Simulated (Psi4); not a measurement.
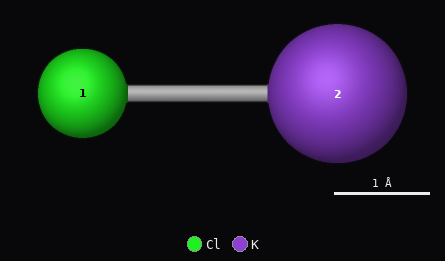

**Figure 1.** The input geometry (ball-and-stick view, seen on its broad side; atoms are numbered from 1 in the order of the input). Sticks mark near contacts. Bond lengths as drawn: Cl–K 2.68 Å.

Run report: KCl, geometry relaxation (part 1 of 2)

System: KCl.
Method: HF-3c/MINIX, RHF (Psi4 1.11).

The geometry comes from this level: PBE0-D4/def2-TZVP.

### The input (calc.py)
```python
import psi4

psi4.set_memory(1600000000)
psi4.set_num_threads(1)
psi4.set_output_file('clk.out', False)

mol = psi4.geometry("""
0 1
Cl     1.142550    -0.405560     0.575750
K     -1.142550     0.405560    -0.575750
units angstrom
symmetry c1
""")

psi4.set_options({
    'geom_maxiter': 60,
})

result = psi4.optimize("hf-3c")
print(f'total energy {result:.8f} hartree = {result * 27.211386:.5f} eV')
print(mol.to_string(dtype='xyz', units='Angstrom'))
```

Hardware: 1 thread of Intel Xeon @ 2.50GHz (Skylake/Cascade Lake), 12 GiB of memory available, shared host.

Launched with:
```bash
python calc.py
```

### Log
```
Psi4 1.11 release

gradient() will perform analytic gradient computation.

   => Loading Basis Set <=

    Name: MINIX
    Role: ORBITAL
    Keyword: BASIS

   => HF3C: Empirical Dispersion <=

        s6 =       1.000000
        s8 =       0.877700
        a1 =       0.417100
        a2 =       2.914900

         ---------------------------------------------------------
                                   SCF
                              RHF Reference
                        1 Threads,   1525 MiB Core
         ---------------------------------------------------------

  ==> Geometry <==

    Molecular point group: c1
    Full point group: C_inf_v

    Geometry (in Angstrom), charge = 0, multiplicity = 1:

       Center              X                  Y                   Z               Mass
    ------------   -----------------  -----------------  -----------------  -----------------
         CL           0.000000000000     0.000000000000     1.414679594020    34.968852682000
         K           -0.000000000000    -0.000000000000    -1.269635945256    38.963706486400

  Running in c1 symmetry.

  Rotational constants: A = ************  B =      0.12695  C =      0.12695 [cm^-1]
  Rotational constants: A = ************  B =   3805.78422  C =   3805.78422 [MHz]
  Nuclear repulsion =   63.675166553815146

  Charge       = 0
  Multiplicity = 1
  Electrons    = 36
  Nalpha       = 18
  Nbeta        = 18

  ==> Algorithm <==

  SCF Algorithm Type is DF.
  DIIS enabled.
  MOM disabled.
  Fractional occupation disabled.
  Guess Type is SAD.
  Energy threshold   = 1.00e-08
  Density threshold  = 1.00e-08
  Integral threshold = 1.00e-12

  ==> Primary Basis <==

  Basis Set: MINIX
    Blend: MINIX
    Number of shells: 13
    Number of basis functions: 25
    Number of Cartesian functions: 26
    Spherical Harmonics?: true
    Max angular momentum: 2

   => Loading Basis Set <=

    Name: (MINIX AUX)
    Role: JKFIT
    Keyword: DF_BASIS_SCF

  ==> Integral Setup <==

  DFHelper Memory: AOs need 0.002 GiB; user supplied 1.118 GiB.
  SCF_SUBTYPE=INCORE selected. In-core MEM_DF algorithm will be used.
  Using in-core AOs.

  ==> MemDFJK: Density-Fitted J/K Matrices <==

    J tasked:                   Yes
    K tasked:                   Yes
    wK tasked:                   No
    Memory [MiB]:              1144
    Algorithm:                 Core
    Schwarz Cutoff:           1E-12
    Mask sparsity (%):       8.0000
    Fitting Condition:        1E-10

   => Auxiliary Basis Set <=

  Basis Set: (MINIX AUX)
    Blend: DEF2-UNIVERSAL-JKFIT
    Number of shells: 82
    Number of basis functions: 288
    Number of Cartesian functions: 358
    Spherical Harmonics?: true
    Max angular momentum: 4

  Minimum eigenvalue in the overlap matrix is 1.0927836783E-01.
  Reciprocal condition number of the overlap matrix is 5.0582509869E-02.
    Using symmetric orthogonalization.

  ==> Pre-Iterations <==

  SCF Guess: Superposition of Atomic Densities via on-the-fly atomic UHF (no occupation information).

   -------------------------
    Irrep   Nso     Nmo
   -------------------------
     A         25      25
   -------------------------
    Total      25      25
   -------------------------

  ==> Iterations <==

                           Total Energy        Delta E     RMS |[F,P]|

   @DF-RHF iter SAD: -1055.99426481766250   -1.05599e+03   0.00000e+00
   @DF-RHF iter   1: -1056.40730167700121   -4.13037e-01   2.08757e-03 ADIIS/DIIS
   @DF-RHF iter   2: -1056.41578485031278   -8.48317e-03   7.04468e-04 ADIIS/DIIS
   @DF-RHF iter   3: -1056.41729259605108   -1.50775e-03   1.84488e-04 ADIIS/DIIS
   @DF-RHF iter   4: -1056.41740334956694   -1.10754e-04   4.82626e-05 DIIS
   @DF-RHF iter   5: -1056.41741119581980   -7.84625e-06   1.02614e-05 DIIS
   @DF-RHF iter   6: -1056.41741161117329   -4.15353e-07   1.12768e-06 DIIS
   @DF-RHF iter   7: -1056.41741161396317   -2.78987e-09   1.31339e-07 DIIS
   @DF-RHF iter   8: -1056.41741161399659   -3.34239e-11   2.27722e-08 DIIS
   @DF-RHF iter   9: -1056.41741161399614    4.54747e-13   6.88938e-09 DIIS
  Energy and wave function converged.

  ==> Post-Iterations <==

    Orbital Energies [Eh]
    ---------------------

    Doubly Occupied:

       1A   -133.529547     2A   -103.661470     3A    -14.495433
       4A    -11.528554     5A    -11.528554     6A    -11.528032
       7A    -10.140295     8A     -7.568651     9A     -7.567455
      10A     -7.567455    11A     -1.759689    12A     -0.967987
      13A     -0.967886    14A     -0.967886    15A     -0.819834
      16A     -0.251683    17A     -0.251683    18A     -0.250033

    Virtual:

      19A      0.011094    20A      0.084772    21A      1.261302
      22A      1.263895    23A      1.263895    24A      1.273029
      25A      1.273029

    Final Occupation by Irrep:
              A
    DOCC [    18 ]
    NA   [    18 ]
    NB   [    18 ]

  @DF-RHF Final Energy: -1056.41741161399614

   => Energetics <=

    Nuclear Repulsion Energy =             63.6751665538151457
    One-Electron Energy =               -1589.4738773944463901
    Two-Electron Energy =                 469.3848137767240587
    Total Energy =                      -1056.4174116139961370

Computation Completed

Properties will be evaluated at   0.000000,   0.000000,   0.000000 [a0]

Properties computed using the SCF density matrix

 Multipole Moments:

 ------------------------------------------------------------------------------------
     Multipole            Electronic (a.u.)      Nuclear  (a.u.)        Total (a.u.)
 ------------------------------------------------------------------------------------

 L = 1.  Multiply by 2.5417464519 to convert [e a0] to [Debye]
 Dipole X            :          0.0000000           -0.0000000            0.0000000
 Dipole Y            :         -0.0000000           -0.0000000           -0.0000000
 Dipole Z            :         -4.2203984           -0.1389513           -4.3593497
 Magnitude           :                                                    4.3593497

 ------------------------------------------------------------------------------------

	total time  =          2 seconds =       0.03 minutes

         ------------------------------------------------------------
                                   SCF GRAD
         ------------------------------------------------------------

  ==> Geometry <==

    Molecular point group: c1
    Full point group: C_inf_v

    Geometry (in Angstrom), charge = 0, multiplicity = 1:

       Center              X                  Y                   Z               Mass
    ------------   -----------------  -----------------  -----------------  -----------------
         CL           0.000000000000     0.000000000000     1.414679594020    34.968852682000
         K           -0.000000000000    -0.000000000000    -1.269635945256    38.963706486400

  Nuclear repulsion =   63.675166553815146

  ==> Basis Set <==

  Basis Set: MINIX
    Blend: MINIX
    Number of shells: 13
    Number of basis functions: 25
    Number of Cartesian functions: 26
    Spherical Harmonics?: true
    Max angular momentum: 2

  ==> DFJKGrad: Density-Fitted SCF Gradients <==

    Gradient:                    1
    J tasked:                  Yes
    K tasked:                  Yes
    wK tasked:                  No
    Integrals threads:           1
    Memory [MiB]:             1144
    Schwarz Cutoff:          1E-12
    Fitting Condition:       1E-10

   => Auxiliary Basis Set <=

  Basis Set: (MINIX AUX)
    Blend: DEF2-UNIVERSAL-JKFIT
    Number of shells: 82
    Number of basis functions: 288
    Number of Cartesian functions: 358
    Spherical Harmonics?: true
    Max angular momentum: 4

  -Total Gradient:
     Atom            X                  Y                   Z
    ------   -----------------  -----------------  -----------------
       1       -0.000000000000    -0.000000000000    -0.014904284816
       2        0.000000000000     0.000000000000     0.014904284822

	total time  =          0 seconds =       0.00 minutes

    			-----------------------------------------

    			 OPTKING 3.0: for geometry optimizations

    			        with contributions from

    			-----------------------------------------

	                            ===> Fragment 1 <==

	 Z (Atomic Numbers)          Masses                          Geom
	      17.000000            34.968853          0.00000000  0.00000000  2.67335699
	      19.000000            38.963706         -0.00000000 -0.00000000 -2.39926422

	 - Coordinate -           - BOHR/RAD -       - ANG/DEG -
	 R(1,2)           =         5.072621           2.684316

	        --- Internal Coordinate Step in ANG or DEG, aJ/ANG or AJ/DEG ---
	-------------------------------------------------------------------------------
	           Coordinate      Previous         Force          Change          New
	           ----------      --------        ------          ------        ------
	               R(1,2)       2.68432        0.12279        0.11731       2.80163
	-------------------------------------------------------------------------------

	                                 ==> Convergence Check <==

	Measures of convergence in internal coordinates in au.

	Criteria marked as inactive (o), active & met (*), and active & unmet ( ).

	----------------------------------------------------------------------------------------------~
	   Step    Total Energy     Delta E     Max Force     RMS Force      Max Disp      RMS Disp   ~
	----------------------------------------------------------------------------------------------~
	  Convergence Criteria     1.00e-06 *    3.00e-04 *             o    1.20e-03 *             o~
	----------------------------------------------------------------------------------------------~
	     1   -1056.41741161   -1.06e+03      1.49e-02      1.49e-02 o    2.22e-01      2.22e-01 o  ~
	----------------------------------------------------------------------------------------------

Next Geometry in Ang
	Fragment 1 (Ang)

	   Cl   0.0000000000   0.0000000000   1.4733360898
	    K  -0.0000000000  -0.0000000000  -1.3282924411

    Structure for next step:
    Molecular point group: c1
    Full point group: C_inf_v

    Geometry (in Angstrom), charge = 0, multiplicity = 1:

    CL           0.000000000000     0.000000000000     1.476505520570
    K           -0.000000000000    -0.000000000000    -1.325123010333

gradient() will perform analytic gradient computation.

  ==> Geometry <==

    Molecular point group: c1
    Full point group: C_inf_v

    Geometry (in Angstrom), charge = 0, multiplicity = 1:

       Center              X                  Y                   Z               Mass
    ------------   -----------------  -----------------  -----------------  -----------------
         CL           0.000000000000     0.000000000000     1.476505520570    34.968852682000
         K           -0.000000000000    -0.000000000000    -1.325123010333    38.963706486400

  Running in c1 symmetry.

  Rotational constants: A = ************  B =      0.11654  C =      0.11654 [cm^-1]
  Rotational constants: A = ************  B =   3493.73684  C =   3493.73684 [MHz]
  Nuclear repulsion =   61.008887210078974

  Charge       = 0
  Multiplicity = 1
  Electrons    = 36
  Nalpha       = 18
  Nbeta        = 18

  ==> Algorithm <==

  SCF Algorithm Type is DF.
  DIIS enabled.
  MOM disabled.
  Fractional occupation disabled.
  Guess Type is READ.
  Energy threshold   = 1.00e-08
  Density threshold  = 1.00e-08
  Integral threshold = 1.00e-12

   => Loading Basis Set <=

    Name: MINIX
    Role: ORBITAL
    Keyword: BASIS

  Reading orbitals from file scr/output.180.npy, no projection.

   => Auxiliary Basis Set <=

  Basis Set: (MINIX AUX)
    Blend: DEF2-UNIVERSAL-JKFIT
    Number of shells: 82
    Number of basis functions: 288
    Number of Cartesian functions: 358
    Spherical Harmonics?: true
    Max angular momentum: 4

  Minimum eigenvalue in the overlap matrix is 1.0977816421E-01.
  Reciprocal condition number of the overlap matrix is 5.1030725243E-02.
    Using symmetric orthogonalization.

  ==> Pre-Iterations <==

  SCF Guess: Orbitals guess was supplied from a previous computation.

   -------------------------------------------------------
    Irrep   Nso     Nmo     Nalpha   Nbeta   Ndocc  Nsocc
   -------------------------------------------------------
     A         25      25      18      18      18       0
   -------------------------------------------------------
    Total      25      25      18      18      18       0
   -------------------------------------------------------

  ==> Iterations <==

                           Total Energy        Delta E     RMS |[F,P]|

   @DF-RHF iter   0: -1056.42224763093805   -1.05642e+03   3.35352e-03
   @DF-RHF iter   1: -1056.41911293899739    3.13469e-03   7.81225e-05 DIIS
   @DF-RHF iter   2: -1056.41911989923278   -6.96024e-06   2.08796e-05 DIIS
   @DF-RHF iter   3: -1056.41912099378442   -1.09455e-06   4.69222e-06 DIIS
   @DF-RHF iter   4: -1056.41912107799772   -8.42133e-08   6.41443e-07 DIIS
   @DF-RHF iter   5: -1056.41912107940379   -1.40608e-09   7.62469e-08 DIIS
   @DF-RHF iter   6: -1056.41912107941403   -1.02318e-11   1.65508e-08 DIIS
   @DF-RHF iter   7: -1056.41912107941403    0.00000e+00   2.51677e-09 DIIS
  Energy and wave function converged.

  ==> Post-Iterations <==

    Final Occupation by Irrep:
              A
    DOCC [    18 ]
    NA   [    18 ]
    NB   [    18 ]

  @DF-RHF Final Energy: -1056.41912107941403

   => Energetics <=

    Nuclear Repulsion Energy =             61.0088872100789743
    One-Electron Energy =               -1584.0267058926201571
    Two-Electron Energy =                 466.6021561858719906
    Total Energy =                      -1056.4191210794140261

Computation Completed

Properties will be evaluated at   0.000000,   0.000000,   0.000000 [a0]

Properties computed using the SCF density matrix

 Multipole Moments:

 ------------------------------------------------------------------------------------
     Multipole            Electronic (a.u.)      Nuclear  (a.u.)        Total (a.u.)
 ------------------------------------------------------------------------------------

 L = 1.  Multiply by 2.5417464519 to convert [e a0] to [Debye]
 Dipole X            :         -0.0000000           -0.0000000           -0.0000000
 Dipole Y            :          0.0000000           -0.0000000            0.0000000
 Dipole Z            :         -4.3658025           -0.1450239           -4.5108264
 Magnitude           :                                                    4.5108264

 ------------------------------------------------------------------------------------

	total time  =          1 seconds =       0.02 minutes

         ------------------------------------------------------------
                                   SCF GRAD
         ------------------------------------------------------------

  ==> Geometry <==

    Molecular point group: c1
    Full point group: C_inf_v

    Geometry (in Angstrom), charge = 0, multiplicity = 1:

       Center              X                  Y                   Z               Mass
    ------------   -----------------  -----------------  -----------------  -----------------
         CL           0.000000000000     0.000000000000     1.476505520570    34.968852682000
         K           -0.000000000000    -0.000000000000    -1.325123010333    38.963706486400

  Nuclear repulsion =   61.008887210078974

   => Auxiliary Basis Set <=
```

The Psi4 run behind this (2 atoms in its input) took 5.7 s of wall time on one thread of Intel Xeon Platinum 8259CL (Skylake/Cascade Lake). The machine was shared, so the time is rough.
